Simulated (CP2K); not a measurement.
**Core excitations of 2-methoxypyridine**

Where do the core excitations of 2-methoxypyridine lie (C K edge), and which settings decide that?

Calculated with CP2K 2026.2; linear-response TDDFT with core-valence separation, all-electron GAPW.

### 1. The starting structure

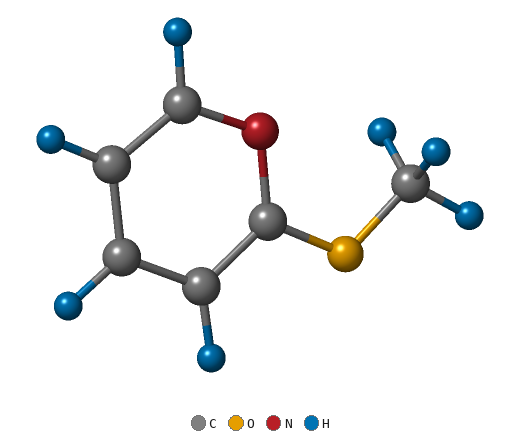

Start, viewed tilted; carbon grey, oxygen orange, nitrogen red, hydrogen blue.

Bond lengths: C1–O2 1.424 Å, O2–C3 1.381 Å, C3–C4 1.386 Å, C4–C5 1.391 Å, C5–C6 1.390 Å, C6–C7 1.386 Å, C3–N8 1.351 Å, C7–N8 1.351 Å, C1–H9 1.094 Å, C1–H10 1.096 Å, C1–H11 1.096 Å, C4–H12 1.084 Å, C5–H13 1.086 Å, C6–H14 1.084 Å. Angles: C1–O2–C3 112.9°, O2–C1–H9 107.7°, O2–C1–H10 111.3°, O2–C1–H11 111.3°, H9–C1–H10 107.6°, H9–C1–H11 107.6°, H10–C1–H11 111.1°, O2–C3–C4 116.2°, O2–C3–N8 120.1°, C4–C3–N8 123.7°, C3–C4–C5 118.4°, C3–C4–H12 120.5°, C5–C4–H12 121.2°, C4–C5–C6 119.2°.

### 2. Geometry

The start structure is a rough guess, built from the bonding pattern.

The input, run.inp:

```
&GLOBAL
  PROJECT mol
  RUN_TYPE GEO_OPT
  PRINT_LEVEL LOW
  PREFERRED_DIAG_LIBRARY SCALAPACK
&END GLOBAL
&MOTION
  &GEO_OPT
    OPTIMIZER BFGS
    MAX_ITER 60
    MAX_FORCE 6.0E-4
    MAX_DR 6.0E-3
    RMS_DR 3.0E-3
  &END GEO_OPT
&END MOTION
&FORCE_EVAL
  &DFT
    BASIS_SET_FILE_NAME BASIS_MOLOPT_UZH
    POTENTIAL_FILE_NAME POTENTIAL_UZH
    CHARGE 0
    &MGRID
      CUTOFF 320
      REL_CUTOFF 40
    &END MGRID
    &SCF
      EPS_SCF 1.0E-6
      MAX_SCF 60
    &END SCF
    &XC
      &XC_FUNCTIONAL PBE
      &END XC_FUNCTIONAL
    &END XC
  &END DFT
  &SUBSYS
    &CELL
      ABC 14 14 14
      PERIODIC XYZ
    &END CELL
    &TOPOLOGY
      &CENTER_COORDINATES
      &END CENTER_COORDINATES
    &END TOPOLOGY
    &COORD
      C    -2.540400    0.424600   -0.640600
      O    -1.422800   -0.255800   -1.201600
      C    -0.286300   -0.157600   -0.422900
      C     0.844100   -0.797300   -0.907600
      C     2.015200   -0.727900   -0.159500
      C     2.013200   -0.024700    1.039900
      C     0.833600    0.582100    1.442000
      N    -0.318100    0.532300    0.737800
      H    -3.386700    0.292100   -1.321800
      H    -2.822800   -0.004900    0.326900
      H    -2.349000    1.499900   -0.554400
      H     0.810000   -1.336800   -1.846900
      H     2.919000   -1.217600   -0.509800
      H     2.908300    0.049200    1.647300
      H     0.782900    1.142400    2.371300
    &END COORD
    &KIND C
      BASIS_SET TZV2P-MOLOPT-PBE-GTH-q4
      POTENTIAL GTH-PBE-q4
    &END KIND
    &KIND O
      BASIS_SET TZV2P-MOLOPT-PBE-GTH-q6
      POTENTIAL GTH-PBE-q6
    &END KIND
    &KIND N
      BASIS_SET TZV2P-MOLOPT-PBE-GTH-q5
      POTENTIAL GTH-PBE-q5
    &END KIND
    &KIND H
      BASIS_SET TZV2P-MOLOPT-PBE-GTH-q1
      POTENTIAL GTH-PBE-q1
    &END KIND
  &END SUBSYS
&END FORCE_EVAL
```

Command:

```
OMP_NUM_THREADS=2 cp2k.psmp -i run.inp -o run.out
```

Numbers of over 12 decimals in the logs are rounded to 6 here.

The program printed:

```text
 [... set-up and first SCF ...]
    19 DIIS/Diag.  0.91E-06    1.6     0.00000092       -64.2415569472 -8.53E-14
  *** SCF run converged in    19 steps ***
  Electronic density on regular grids:        -41.9999999987        0.0000000013
  Core density on regular grids:               41.9999999972       -0.0000000028
  Total charge density on r-space grids:       -0.0000000014
  Total charge density g-space grids:          -0.0000000014
  Overlap energy of the core charge distribution:               3.46689e-06
[...]
Total charge density on r-space grids:        0.0000000188
  Total charge density g-space grids:           0.0000000188
  Overlap energy of the core charge distribution:               3.10997e-06
  Self energy of the core charge distribution:               -156.223601
  Core Hamiltonian energy:                                     47.631107
  Hartree energy:                                              63.307596
  Exchange-correlation energy:                                -18.959286
  Total energy:                                               -64.244181
 ENERGY| Total FORCE_EVAL ( QS ) energy [hartree]            -64.244181
```

Run time: 5.3 min. Hardware: 2 threads of Arm Neoverse V2, shared host; peak memory 1.6 GiB.

The optimisation converged. Bond lengths (Å): C1–O2 1.445, O2–C3 1.365, C3–C4 1.409, C3–N8 1.333, C4–C5 1.387, C5–C6 1.404, C6–C7 1.391, C7–N8 1.350, C–H 1.088 to 1.098.

### 3. C K edge, PBEh(45%), aug-cc-pVDZ

One atom of each bonding pattern is excited: C1 (bonded to O and 3 H), C3 (bonded to C, N and O), C4 (bonded to 2 C and H), C5 (bonded to 2 C and H), C6 (bonded to 2 C and H) and C7 (bonded to C, N and H).

The input, run.inp:

```
&GLOBAL
  PROJECT mol
  RUN_TYPE ENERGY
  PRINT_LEVEL LOW
  PREFERRED_DIAG_LIBRARY SCALAPACK
&END GLOBAL
&FORCE_EVAL
  &DFT
    BASIS_SET_FILE_NAME EMSL_BASIS_SETS
    POTENTIAL_FILE_NAME POTENTIAL
    AUTO_BASIS RI_XAS MEDIUM
    CHARGE 0
    &MGRID
      CUTOFF 300
      REL_CUTOFF 50
      NGRIDS 5
    &END MGRID
    &QS
      METHOD GAPW
    &END QS
    &POISSON
      PERIODIC NONE
      PSOLVER WAVELET
    &END POISSON
    &SCF
      SCF_GUESS ATOMIC
      EPS_SCF 1.0E-07
      MAX_SCF 60
    &END SCF
    &XC
      &XC_FUNCTIONAL
        &HYB_GGA_XC_PBEH
          _BETA 0.45
        &END HYB_GGA_XC_PBEH
      &END XC_FUNCTIONAL
      &HF
        FRACTION 0.45
        &MEMORY
          MAX_MEMORY 4800
        &END MEMORY
      &END HF
    &END XC
    &XAS_TDP
      &DONOR_STATES
        DEFINE_EXCITED BY_INDEX
        ATOM_LIST 1 3 4 5 6 7
        STATE_TYPES 1s 1s 1s 1s 1s 1s
        N_SEARCH 8
        LOCALIZE
      &END DONOR_STATES
      TAMM_DANCOFF T
      N_EXCITED 30
      GRID C 150 200
      &KERNEL
        RI_REGION 3
        &XC_FUNCTIONAL
          &HYB_GGA_XC_PBEH
            _BETA 0.45
          &END HYB_GGA_XC_PBEH
        &END XC_FUNCTIONAL
        &EXACT_EXCHANGE
          FRACTION 0.45
        &END EXACT_EXCHANGE
      &END KERNEL
    &END XAS_TDP
    &LOCALIZE
    &END LOCALIZE
  &END DFT
  &SUBSYS
    &CELL
      ABC 15 15 15
      PERIODIC NONE
    &END CELL
    &TOPOLOGY
      &CENTER_COORDINATES
      &END CENTER_COORDINATES
    &END TOPOLOGY
    &COORD
      C    -2.586620    0.432053   -0.624896
      O    -1.432530   -0.268276   -1.140432
      C    -0.288091   -0.168315   -0.403044
      C     0.854197   -0.814875   -0.916053
      C     2.027504   -0.731418   -0.180254
      C     2.035085   -0.017254    1.028512
      C     0.851496    0.589180    1.435422
      N    -0.302203    0.521121    0.738046
      H    -3.376400    0.251514   -1.360961
      H    -2.873803    0.040518    0.359611
      H    -2.381337    1.506915   -0.530959
      H     0.795160   -1.352620   -1.860257
      H     2.933883   -1.217149   -0.542458
      H     2.936189    0.066895    1.633163
      H     0.807468    1.161711    2.364558
    &END COORD
    &KIND C
      BASIS_SET aug-cc-pVDZ
      POTENTIAL ALL
    &END KIND
    &KIND O
      BASIS_SET aug-cc-pVDZ
      POTENTIAL ALL
    &END KIND
    &KIND N
      BASIS_SET aug-cc-pVDZ
      POTENTIAL ALL
    &END KIND
    &KIND H
      BASIS_SET aug-cc-pVDZ
      POTENTIAL ALL
    &END KIND
  &END SUBSYS
&END FORCE_EVAL
```

The program printed:

```text
[banner, memory and clock lines left out]
 [... set-up lines ...]
 [... banner ...]
 TOTAL NUMBERS AND MAXIMUM NUMBERS
  Total number of            - Atomic kinds:                                   4
                             - Atoms:                                         15
                             - Shell sets:                                    99
                             - Shells:                                       107
                             - Primitive Cartesian functions:                185
                             - Cartesian basis functions:                    263
                             - Spherical basis functions:                    247
  Maximum angular momentum of the orbital basis functions:                     2
 SCF PARAMETERS         Density guess:                                    ATOMIC
                        max_scf:                                              60
                        max_scf_history:                                       0
                        max_diis:                                              4
                        eps_scf:                                        1.00E-07
                        eps_scf_history:                                0.00E+00
                        eps_diis:                                       1.00E-01
                        eps_eigval:                                     1.00E-05
                        level_shift [a.u.]:                             0.000000
                        Mixing method:                           DIRECT_P_MIXING
                        No outer SCF
 Extrapolation method: initial_guess
 Number of electrons:                                                         58
 Number of occupied orbitals:                                                 29
 Number of molecular orbitals:                                                29
 Number of orbital functions:                                                247
 Number of independent orbital functions:                                    247
 SCF WAVEFUNCTION OPTIMIZATION
  Step     Update method      Time    Convergence         Total energy    Change
     1 P_Mix/Diag. 0.40E+00   29.1     3.49085983      -364.8837316205 -3.65E+02
     2 P_Mix/Diag. 0.40E+00    5.3     2.05577402      -363.6229633476  1.26E+00
     3 P_Mix/Diag. 0.40E+00    5.3     1.26302242      -363.0505554477  5.72E-01
     4 P_Mix/Diag. 0.40E+00    5.3     0.77539271      -362.7771737389  2.73E-01
     5 P_Mix/Diag. 0.40E+00    5.3     0.47484314      -362.6391819562  1.38E-01
     6 P_Mix/Diag. 0.40E+00    5.3     0.28964067      -362.5660459813  7.31E-02
     7 P_Mix/Diag. 0.40E+00    5.3     0.17589310      -362.5257572491  4.03E-02
     8 P_Mix/Diag. 0.40E+00    5.2     0.10631993      -362.5029262969  2.28E-02
     9 P_Mix/Diag. 0.40E+00    5.2     0.06395288      -362.4897320119  1.32E-02
    10 DIIS/Diag.  0.73E-03    5.2     0.03718774      -362.4820061721  7.73E-03
    11 DIIS/Diag.  0.46E-04    5.2     0.00021030      -362.4707140841  1.13E-02
    12 DIIS/Diag.  0.98E-05    5.2     0.00003952      -362.4707140931 -8.92E-09
    13 DIIS/Diag.  0.59E-05    5.2     0.00002783      -362.4707140935 -4.28E-10
    14 DIIS/Diag.  0.14E-05    5.1     0.00000619      -362.4707140936 -1.55E-10
    15 DIIS/Diag.  0.77E-06    5.1     0.00000168      -362.4707140937 -1.32E-11
    16 DIIS/Diag.  0.72E-06    5.1     0.00000086      -362.4707140937 -8.53E-13
    17 DIIS/Diag.  0.14E-06    5.1     0.00000014      -362.4707140937 -6.25E-13
    18 DIIS/Diag.  0.47E-07    5.3     0.00000010      -362.4707140937 -1.14E-13
    19 DIIS/Diag.  0.25E-07    5.4     0.00000002      -362.4707140937  1.71E-13
  *** SCF run converged in    19 steps ***
  Electronic density on regular grids:        -43.0823765381       14.9176234619
  Core density on regular grids:               58.0000000000       -0.0000000000
  Hard and soft densities (Lebedev):         -306.7872732614     -291.8696492616
  Total Rho_soft + Rho1_hard - Rho1_soft      -58.0000005379
  Total charge density (r-space):              -0.0000005379
  Total Rho_soft + Rho0_soft (g-space):        -0.0000006308
  Overlap energy of the core charge distribution:               1.12775e-05
  Self energy of the core charge distribution:               -305.259494
  Core Hamiltonian energy:                                    -54.584585
  Hartree energy:                                             112.987143
  Exchange-correlation energy:                                -11.605777
  Hartree-Fock Exchange energy:                               -21.771787
  GAPW| Exc from hard and soft atomic rho1:                   -16.862868
  GAPW| local Eh = 1 center integrals:                        -65.373356
  Total energy:                                              -362.470714
  !===========================================================================!
  !                              XAS TDP                                      !
  !    Starting TDDFPT driven X-rays absorption spectroscopy calculations     !
  !===========================================================================!
  # Create and initialize the XAS_TDP environment
 LOCALIZE| The spread relative to a set of orbitals is computed
 LOCALIZE| Orbitals to be localized: Those with index between          1 and        8
[...]
# Diagonalize localized MOs wrt the KS matrix in the subspace of each excited
    atom for better donor state identification.
  # Assign the relevant subset of the    8  lowest energy MOs to excited atoms
                    Associated    Associated        Distance to   MO spread (Ang^2)
  Spin  MO index    atom index     atom kind    MO center (Ang)   -w_i ln(|z_ij|^2)
     1         3             3             C          9.681E-05           2.756E-02
     1         4             1             C          1.030E-04           2.756E-02
     1         5             7             C          7.425E-05           2.757E-02
     1         6             5             C          4.446E-06           2.757E-02
     1         7             4             C          2.048E-05           2.758E-02
     1         8             6             C          1.060E-05           2.757E-02
  # Integrating the xc kernel on the atomic grids ...
      Excited atom, natoms in RI_REGION:
                 1                    7
                 3                   11
                 4                    9
                 5                    9
                 6                    9
                 7                    8
  # Computing the RI 3-center Coulomb integrals ...
  # Computing the RI 3-center Exchange integrals for batch    1(/   3) of 2 atoms of kind: C
  # Start of calculations for donor state of type 1s for atom   5 of kind C
    The following localized MO(s) have been associated with the donor state(s)
    based on the overlap with the components of a minimal STO basis:
                                             Spin   MO index     overlap(sum)
                                                1          6          0.98034
    The next best overlap for spin 1 is 0.00000 for MO with index    1
    Mulliken population analysis retricted to the associated MO(s) yields:
                                                  Spin  MO index     charge
                                                     1         6      0.979
    Calculations done:
    First singlet XAS excitation energy (eV):                281.246189
  # Start of calculations for donor state of type 1s for atom   7 of kind C
    The following localized MO(s) have been associated with the donor state(s)
    based on the overlap with the components of a minimal STO basis:
                                             Spin   MO index     overlap(sum)
                                                1          5          0.98658
    The next best overlap for spin 1 is 0.00000 for MO with index    1
    Mulliken population analysis retricted to the associated MO(s) yields:
                                                  Spin  MO index     charge
                                                     1         5      0.986
    Calculations done:
    First singlet XAS excitation energy (eV):                281.735889
  # Computing the RI 3-center Exchange integrals for batch    2(/   3) of 2 atoms of kind: C
  # Start of calculations for donor state of type 1s for atom   4 of kind C
    The following localized MO(s) have been associated with the donor state(s)
    based on the overlap with the components of a minimal STO basis:
                                             Spin   MO index     overlap(sum)
                                                1          7          0.97708
    The next best overlap for spin 1 is 0.00000 for MO with index    1
    Mulliken population analysis retricted to the associated MO(s) yields:
                                                  Spin  MO index     charge
                                                     1         7      0.975
    Calculations done:
    First singlet XAS excitation energy (eV):                281.369969
  # Start of calculations for donor state of type 1s for atom   6 of kind C
    The following localized MO(s) have been associated with the donor state(s)
    based on the overlap with the components of a minimal STO basis:
                                             Spin   MO index     overlap(sum)
                                                1          8          0.97862
    The next best overlap for spin 1 is 0.00000 for MO with index    1
    Mulliken population analysis retricted to the associated MO(s) yields:
                                                  Spin  MO index     charge
                                                     1         8      0.977
    Calculations done:
    First singlet XAS excitation energy (eV):                281.714820
  # Computing the RI 3-center Exchange integrals for batch    3(/   3) of 2 atoms of kind: C
  # Start of calculations for donor state of type 1s for atom   1 of kind C
    The following localized MO(s) have been associated with the donor state(s)
    based on the overlap with the components of a minimal STO basis:
                                             Spin   MO index     overlap(sum)
                                                1          4          0.99357
    The next best overlap for spin 1 is 0.00000 for MO with index    1
    Mulliken population analysis retricted to the associated MO(s) yields:
                                                  Spin  MO index     charge
                                                     1         4      0.994
    Calculations done:
    First singlet XAS excitation energy (eV):                284.967810
  # Start of calculations for donor state of type 1s for atom   3 of kind C
    The following localized MO(s) have been associated with the donor state(s)
    based on the overlap with the components of a minimal STO basis:
                                             Spin   MO index     overlap(sum)
                                                1          3          0.98826
    The next best overlap for spin 1 is 0.00000 for MO with index    1
    Mulliken population analysis retricted to the associated MO(s) yields:
                                                  Spin  MO index     charge
                                                     1         3      0.988
    Calculations done:
    First singlet XAS excitation energy (eV):                283.477509
  !===========================================================================!
  !     End of TDDFPT driven X-rays absorption spectroscopy calculations      !
  !===========================================================================!
 ENERGY| Total FORCE_EVAL ( QS ) energy [hartree]           -362.470714
```

Run time: 2.5 min. Hardware: 2 threads; peak memory 3.5 GiB.

247 basis functions. The leading line of an atom is its first one with 35 % of the strongest within 2.5 eV of its lowest line over the strength cut. The first lines with a strength over 0.0015, states within 0.01 eV together:

| atom | energy (eV) | states | strength, one atom |
| --- | --- | --- | --- |
| C1 (bonded to O and 3 H) | 284.97 | 1 | 0.0403 |
|  | 285.30 | 1 | 0.0015 |
|  | 285.67 | 1 | 0.0047 |
|  | 285.97 | 1 | 0.0226 |
|  | 286.11 | 1 | 0.0167 |
|  | 286.47 | 1 | 0.0025 |
|  | 286.80 | 1 | 0.0028 |
| C3 (bonded to C, N and O) | 283.48 | 1 | 0.0652 |
|  | 287.71 | 1 | 0.0074 |
|  | 287.83 | 1 | 0.0029 |
|  | 287.94 | 1 | 0.0053 |
|  | 289.09 | 1 | 0.0025 |
|  | 289.28 | 1 | 0.0036 |
|  | 289.45 | 1 | 0.0018 |
| C4 (bonded to 2 C and H) | 281.37 | 1 | 0.0448 |
|  | 283.28 | 1 | 0.0023 |
|  | 284.41 | 1 | 0.0097 |
|  | 285.33 | 1 | 0.0039 |
|  | 285.87 | 1 | 0.0029 |
|  | 285.92 | 1 | 0.0017 |
|  | 285.94 | 1 | 0.0021 |
| C5 (bonded to 2 C and H) | 281.25 | 1 | 0.0556 |
|  | 284.62 | 1 | 0.0117 |
|  | 285.87 | 1 | 0.0017 |
|  | 286.33 | 1 | 0.0026 |
|  | 286.99 | 1 | 0.0022 |
|  | 287.30 | 1 | 0.0052 |
|  | 287.50 | 1 | 0.0016 |
| C6 (bonded to 2 C and H) | 281.71 | 1 | 0.0499 |
|  | 284.13 | 1 | 0.0108 |
|  | 285.33 | 1 | 0.0018 |
|  | 285.76 | 1 | 0.0025 |
|  | 285.94 | 1 | 0.0023 |
|  | 286.47 | 1 | 0.0019 |
|  | 286.65 | 1 | 0.0037 |
| C7 (bonded to C, N and H) | 281.74 | 1 | 0.0567 |
|  | 285.24 | 1 | 0.0111 |
|  | 286.19 | 1 | 0.0030 |
|  | 286.69 | 1 | 0.0022 |
|  | 287.66 | 1 | 0.0055 |
|  | 288.07 | 1 | 0.0036 |
|  | 288.53 | 1 | 0.0069 |

On this uncorrected scale the thresholds (GW2X ionisation energy less its shift, from the run below) lie at C1 287.1, C3 288.6, C4 286.2, C5 286.6, C6 286.1 and C7 287.1 eV; lines above them are discretised continuum.

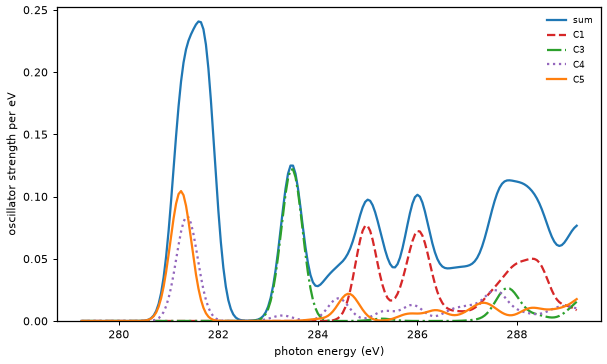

The C K spectrum of all atoms, Gaussian full width 0.5 eV.

[end of part 1 of 2]

[Banner, clock and machine lines of the logs are left out without a mark of their own.]

[Logs are printed without paths, hosts, clocks, repeated set-up lines and the standing remarks that a program may print on its own settings, such as how far it seeks lower states.]

[Hosts, paths, dates, database ids (printed as entryN), source tags and the programs' standing remarks are cut or masked in the printed files.]
